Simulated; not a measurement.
# SbPd: single-point calculation

System: SbPd (R-3m, 6 atoms in the cell).
Method: DFT PBE, scalar-relativistic, plane waves, PAW, no spin polarisation.

The structure was built on a prototype by a generator; it need not be a known phase. It belongs to a series of runs on one base structure; here: the reference on a denser mesh. Figures and captions count atoms from 1; the log counts them from 0 in places.

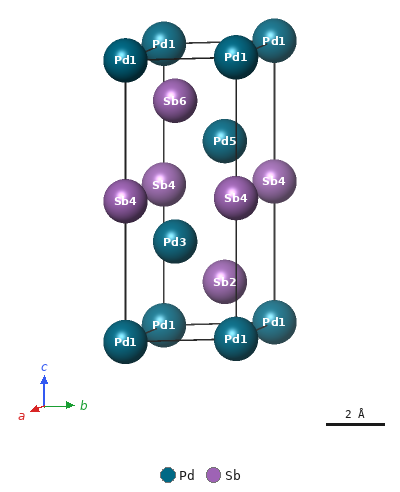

Figure 1. The input geometry (spheres-only view of the cell of the calculation, set on other vectors, seen slightly off an axis; atoms are numbered from 1 in the order of the input).

Input file
```yaml
crystal:
  lattice:
    - [3.8795995883, 2.912e-07, 0.0]
    - [-1.9398000464, 3.3598316544, 0.0]
    - [0.0, 0.0, 9.8520490932]
  atoms:
    - { symbol: Pd, position: [0.0, 0.0, 0.0] }
    - { symbol: Sb, position: [0.6666666667, 0.3333333333, 0.1666666667] }
    - { symbol: Pd, position: [0.3333333333, 0.6666666667, 0.3333333333] }
    - { symbol: Sb, position: [0.0, 0.0, 0.5] }
    - { symbol: Pd, position: [0.6666666667, 0.3333333333, 0.6666666667] }
    - { symbol: Sb, position: [0.3333333333, 0.6666666667, 0.8333333333] }
basis:
  ecutwfc: 420
kpoints:
  mp_grid: { grid: [21, 21, 8] }
hamiltonian:
  xc: pbe
scf:
  occupations: { method: gaussian, width: 0.1 }
output:
  forces: true
  stress: true
  eigenvalues: true
```

Machine: 1 thread of Arm Neoverse V1, 24 GiB of memory available, shared host.

Run as:
```bash
dft run input.yaml --threads 1 --pin off --max-ram 2560MiB --backend cpu --events-out ev --progress --plain --runs-dir out
```

The program's output
```
Engine: dft, aarch64-unknown-linux-gnu
Pseudopotentials: kind: paw
Pseudopotential: Pd, paw, valence charge 18, recommended cutoff 420 eV (normal), Pd.paw
Pseudopotential: Sb, paw, valence charge 15, recommended cutoff 420 eV (normal), Sb.paw
Functional definition: PBE
  parameter kappa = 0.804
  parameter beta = 0.06672455060314922
  exchange = pbe_x(kappa = kappa, mu = beta*pi^2/3)
  correlation = pbe_c(beta = beta)
Crystal: 6 atoms, lattice volume = 128.420 Å³
Basis set: ecut = 420 eV, 2541 PW (Γ), exchange–correlation on 54×54×144 points (8 copies of the dense FFT grid, shifted against one another)
Bands: 60, of which v1, the nominal top of the filled ones, is band 50 counted from 1 (49 counted from 0)
Symmetry: 36 space group operations
Space group: R-3m (ITA 166), of the structure as read, at distance tolerance 5.0e-5 Å
k-points: 351 of 3528
Non-local potential: Pd, projectors of the file, l = 0: 2, l = 1: 2, l = 2: 2, l = 3: 1
Non-local potential: Sb, projectors of the file, l = 0: 2, l = 1: 2, l = 2: 2, l = 3: 2
PAW form: soft (Blöchl's): semilocal exchange-correlation on the pseudo side does not see the compensation charge
PAW one-centre angular grid: Pd, 590 points (default); XC on 64 Gauss nodes
PAW one-centre angular grid: Sb, 590 points (default); XC on 64 Gauss nodes
Initial density: superposition of atomic densities (neutral atoms: chi_scale 0, normalization atom), corrected by the library's trained network
Initial wavefunctions: pseudopotential atomic-orbital guess
Functional: x = pbe(κ = 0.804, μ = 0.2195149727645171), c = pbe(β = 0.06672455060314922)
SCF iter   1: F=—  HF=-40373.430869 eV  |F-HF|=—  |Δ(HF+E_count)|=         —  Δρ=1.62e-3  dr2=8.72e-4  ethr=1.77e-3  ⟨swp⟩=6.2  Hψ=79208  notcnv=0  defer=91
preconditioner: auto → Kerker (q_TF=auto, 2.613 Å⁻¹)  [metal: Δε(μ)=0.009 eV  Ē_g=8.019 eV  σ=0.100 eV  W_gap=0.05  n_scr=38 (ndim 8)  ℏωp=22.0 eV  f_vac=0.000  D(μ)=3.05/eV (n_scr^D=24)]
SCF iter   2: F=—  HF=-40373.432505 eV  |F-HF|=—  |Δ(HF+E_count)|=   1.64e-3  Δρ=9.23e-4  dr2=2.88e-4  ethr=8.80e-7  ⟨swp⟩=2.9  Hψ=45966  notcnv=0  defer=145
SCF iter   3: F=—  HF=-40373.432905 eV  |F-HF|=—  |Δ(HF+E_count)|=   4.00e-4  Δρ=1.87e-4  dr2=4.99e-5  ethr=2.91e-7  ⟨swp⟩=2.0  Hψ=27313  notcnv=0  defer=145
SCF iter   4: F=—  HF=-40373.432903 eV  |F-HF|=—  |Δ(HF+E_count)|=   1.96e-6  Δρ=8.69e-5  dr2=1.14e-5  ethr=5.04e-8  ⟨swp⟩=2.8  Hψ=34018  notcnv=0  defer=145
SCF iter   5: F=—  HF=-40373.432902 eV  |F-HF|=—  |Δ(HF+E_count)|=   8.57e-7  Δρ=2.70e-5  dr2=1.25e-6  ethr=1.15e-8  ⟨swp⟩=2.5  Hψ=30311  notcnv=0  defer=145
SCF iter   6: F=-40373.432903 eV  HF=-40373.432903 eV  |F-HF|=3.55e-8  |Δ(HF+E_count)|=   2.01e-7  Δρ=6.42e-6  dr2=5.42e-8  ethr=1.01e-10  ⟨swp⟩=8.0  Hψ=92025  notcnv=0
SCF 1 converged in 6 iterations: F = -40373.432903 eV  dr2 = 5.42e-8
  greatest PAW one-centre occupation: 0.999 electrons in one spin orbital (limit 2), on the Pd atom at site 4 (counted from 0), in its partial waves of l = 0
```

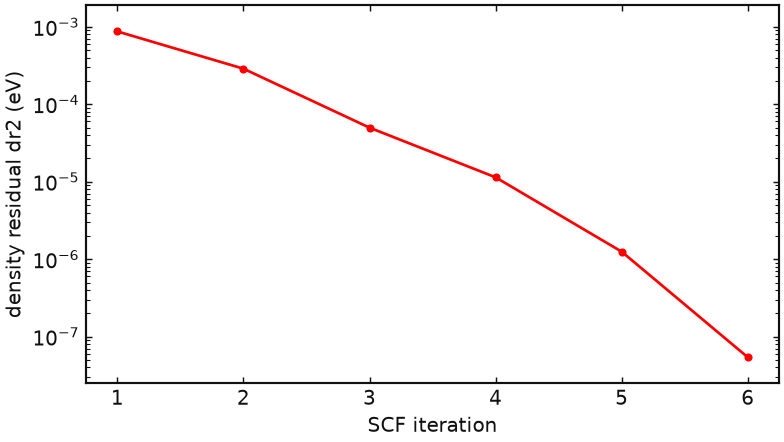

Figure 2. Convergence of the self-consistent field: density residual dr2 against the SCF iteration. The residual falls at every step.

```
SCF converged after 6 iterations
Free energy (F): -40373.432903 eV
Harris-Foulkes:  -40373.432903 eV  (|F-HF|=3.55e-8)
Internal energy: -40373.417673 eV  (E = F + TS)
E sigma→0 (E₀):  -40373.425288 eV
Entropy (-TS):   -0.015229 eV (-2.538 meV/atom)
Fermi energy:    13.941016 eV
--- Per-component energies (eV) ---
  E_band       = -1070.960150
  E_kinetic    = 2167.740672
  E_local      = -11020.063545  (includes V_loc(G=0)·N_el)
  E_nonlocal   = 1740.971849
  E_hartree    = 4723.298143
  E_xc         = -922.248584
  E_vxc        = -924.934175  (∫ρ·V_xc dr)
  E_paw        = -24982.206517  (= ΣΔE_a)
  E_vpaw       = -2481.265838  (= ΣTr[D̂ρ^β])
  E_aug_tail   = 0.000597  (compensation charges beyond the density's cutoff)
  E_ewald      = -12080.910289
  E_smearing   = -0.015229  (= −TS)
  E_closure    = 0.000000  (closes the sum)
  Σ components = -40373.432903   (vs F -40373.432903, Δ=0.00e0)
--- Forces (eV/Å), atoms counted from 1 ---
  atom   1  Pd    -0.00000000     0.00000000     0.00000000
  atom   2  Sb     0.00000000     0.00000000    -0.00000000
  atom   3  Pd     0.00000000     0.00000000     0.00000000
  atom   4  Sb     0.00000000     0.00000000     0.00000000
  atom   5  Pd     0.00000000    -0.00000000    -0.00000000
  atom   6  Sb     0.00000000     0.00000000     0.00000000
  max |Σ_I F_I| component: 9.94e-26 eV/Å
--- Stress (GPa, compression-positive) ---
        0.018141      -0.000000       0.000000
        0.000000       0.018141       0.000000
       -0.000000      -0.000000      -0.150439
  P = ⅓ Tr σ = -0.0381 GPa (-0.381 kbar)
--- Band table (eV; the first three rows and the last of 351) ---
  k-point 0: bands = ["-70.4829", "-70.4828", "-70.4828", "-36.2539", "-36.2539", "-36.2500", "-36.2272", "-36.2272", "-36.2272", "-36.2272", "-36.2264", "-36.2264", "-15.0992", "-15.0992", "-15.0951", "-15.0951", "-15.0951", "-15.0951", "-15.0815", "-15.0815", "-15.0775", "-15.0736", "-15.0736", "-15.0730", "-15.0730", "-15.0730", "-15.0730", "2.4903", "3.7905", "3.7905", "9.1814", "9.1814", "10.0976", "10.0976", "10.0976", "10.0976", "10.8720", "10.9608", "10.9608", "10.9848", "10.9848", "11.3168", "11.3168", "11.3168", "11.3168", "12.2543", "12.2543", "15.2089", "15.6561", "15.6561", "17.2641", "17.2641", "17.2641", "17.2641", "19.3453", "19.3453", "19.7287", "21.2112", "21.2112", "21.2112"]
  k-point 1: bands = ["-70.4829", "-70.4828", "-70.4828", "-36.2544", "-36.2532", "-36.2501", "-36.2273", "-36.2273", "-36.2271", "-36.2271", "-36.2264", "-36.2264", "-15.0991", "-15.0991", "-15.0957", "-15.0957", "-15.0946", "-15.0946", "-15.0813", "-15.0813", "-15.0774", "-15.0744", "-15.0744", "-15.0743", "-15.0731", "-15.0717", "-15.0717", "2.5127", "3.5174", "4.0643", "8.7529", "9.6146", "10.0024", "10.0024", "10.2139", "10.2139", "10.8552", "10.9361", "10.9361", "10.9919", "10.9919", "11.2603", "11.2603", "11.3664", "11.3664", "12.1323", "12.4449", "15.0535", "15.6946", "15.6946", "16.9971", "16.9971", "17.5104", "17.5104", "19.1001", "19.6460", "19.8909", "20.8420", "20.8420", "21.6330"]
  k-point 2: bands = ["-70.4829", "-70.4828", "-70.4827", "-36.2548", "-36.2526", "-36.2503", "-36.2274", "-36.2274", "-36.2269", "-36.2269", "-36.2264", "-36.2264", "-15.0988", "-15.0988", "-15.0963", "-15.0963", "-15.0943", "-15.0943", "-15.0808", "-15.0808", "-15.0771", "-15.0759", "-15.0759", "-15.0749", "-15.0727", "-15.0707", "-15.0707", "2.5799", "3.2622", "4.3116", "8.3803", "9.9319", "9.9319", "10.0060", "10.3461", "10.3461", "10.8024", "10.8656", "10.8656", "11.0127", "11.0127", "11.2011", "11.2011", "11.4051", "11.4051", "12.0583", "12.7279", "14.6542", "15.8062", "15.8062", "16.7227", "16.7227", "17.7185", "17.7185", "18.9192", "19.9880", "20.2892", "20.5444", "20.5444", "21.9962"]
  k-point 350: bands = ["-70.4826", "-70.4826", "-70.4826", "-36.2521", "-36.2521", "-36.2521", "-36.2308", "-36.2308", "-36.2308", "-36.2300", "-36.2300", "-36.2300", "-15.0964", "-15.0964", "-15.0964", "-15.0895", "-15.0895", "-15.0895", "-15.0751", "-15.0751", "-15.0751", "-15.0737", "-15.0737", "-15.0737", "-15.0628", "-15.0628", "-15.0628", "4.8763", "4.8763", "4.8763", "9.1126", "9.1126", "9.1126", "9.8879", "9.8879", "9.8879", "10.0283", "10.0283", "10.0283", "11.5386", "11.5386", "11.5386", "11.7331", "11.7331", "11.7331", "12.1164", "12.1164", "12.1164", "13.7444", "13.7444", "13.7444", "14.2681", "14.2681", "14.2681", "20.3248", "20.3248", "20.3248", "20.3981", "20.3981", "20.3981"]
```

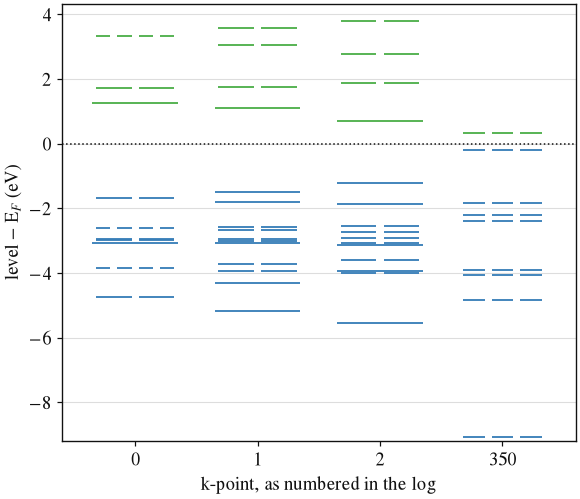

Figure 3. Kohn–Sham levels near the Fermi level (dotted) at the few k-points that the log prints; levels within 0.02 eV of each other stand side by side. The system is metallic on the full mesh.

Summary

- outcome: converged
- space group (tolerance 0.01 Å): R-3m (166)
- electrons treated: 99
- free energy: −40373.4329 eV
- Fermi energy: 13.941 eV
- gap on the k-point mesh: none (metallic)
- pressure: −0.04 GPa
- largest force (length of the vector): under 0.001 eV/Å
- wall time: 2.3 min
- peak memory: 1.6 GiB
